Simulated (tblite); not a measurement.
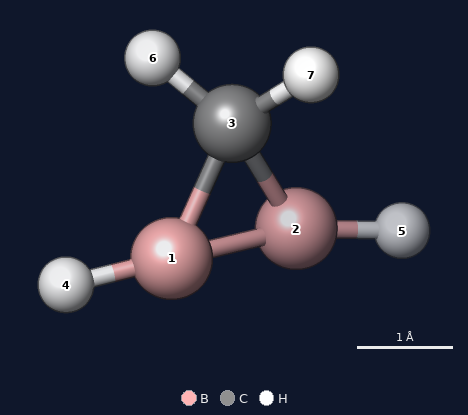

**Figure 1.** The structure (ball-and-stick view, seen at a tilt; atoms are numbered from 1 in the order of the input).

**Run report: CH4B2, single-point calculation**

CH4B2, SMILES B1BC1, computed with IPEA1-xTB, R-SCC (tblite 0.8.0).

The geometry comes from this level: GFN2-xTB.

## The input (xtb_job.py)
```python
# IPEA1-xTB single point with ASE
import json
import numpy as np
from ase.io import read
from tblite.ase import TBLite
from ase.units import kcal, mol as mol_
from ase.units import Debye

molecule = read("input.xyz")
start = molecule.get_positions()

molecule.calc = TBLite(method="IPEA1-xTB", multiplicity=1, electronic_temperature=2000)
print(f"Potential energy: {molecule.get_potential_energy() / (kcal / mol_):.6f} kcal/mol")
print(f"Dipole: {np.linalg.norm(molecule.get_dipole_moment()) / Debye:.4f} D")
print("Charges:", np.round(molecule.get_charges(), 4))
json.dump(dict(energy=molecule.get_potential_energy(), forces=molecule.get_forces().tolist(), dipole=molecule.get_dipole_moment().tolist(), charges=molecule.get_charges().tolist(),
               symbols=molecule.get_chemical_symbols(), start=start.tolist(), final=molecule.positions.tolist()), open("results.json", "w"))
```

## File input.xyz
```
7

B     -0.884190    -0.280930    -0.499540
B      0.232010     0.732960    -0.720900
C      0.287620    -0.203040     0.541150
H     -1.931090    -0.747840    -0.311500
H      1.130130     1.309340    -1.179840
H     -0.174870    -0.375910     1.506860
H      1.340390    -0.434570     0.663760
```

Hardware: 1 thread of Intel Xeon @ 2.50GHz (Skylake/Cascade Lake), 189 GiB of memory available, shared host.

Launch command:
```bash
python xtb_job.py
```

## The program's output
```
------------------------------------------------------------
  cycle        total energy    energy error   density error
------------------------------------------------------------
      1     -7.668309292920  -7.8628260E+00   6.0084165E-01
      2     -7.670089458321  -1.7801654E-03   3.6636174E-01
      3     -7.525871605879   1.4421785E-01   2.3131563E-01
      4     -7.688368189163  -1.6249658E-01   1.1283914E-02
      5     -7.688685519433  -3.1733027E-04   4.4760209E-03
      6     -7.688699809793  -1.4290360E-05   1.9785975E-03
      7     -7.688704648043  -4.8382502E-06   1.0504472E-03
      8     -7.688706361775  -1.7137314E-06   4.7658260E-05
      9     -7.688706362257  -4.8225690E-10   5.1946407E-06
------------------------------------------------------------

 total:                                   0.008 sec
Potential energy: -4824.736084 kcal/mol
Dipole: 3.2632 D
Charges: [-0.0927 -0.0906 -0.0398  0.0032  0.0031  0.1082  0.1086]
```

## Summary

```json
{"quantity": "outcome", "value": "converged"}
{"quantity": "total energy", "value": "−7.688706 hartree"}
{"quantity": "largest force", "value": "2.276 eV/Å"}
{"quantity": "dipole moment", "value": "3.26 D"}
{"quantity": "wall time", "value": "1.4 s"}
{"quantity": "peak memory", "value": "0.091 GiB"}
```

## Remarks

Settings chosen away from the usual ones: electronic_temperature. These settings are looser than, or depart from, a standard set-up, so the numbers are not reference values for this system.
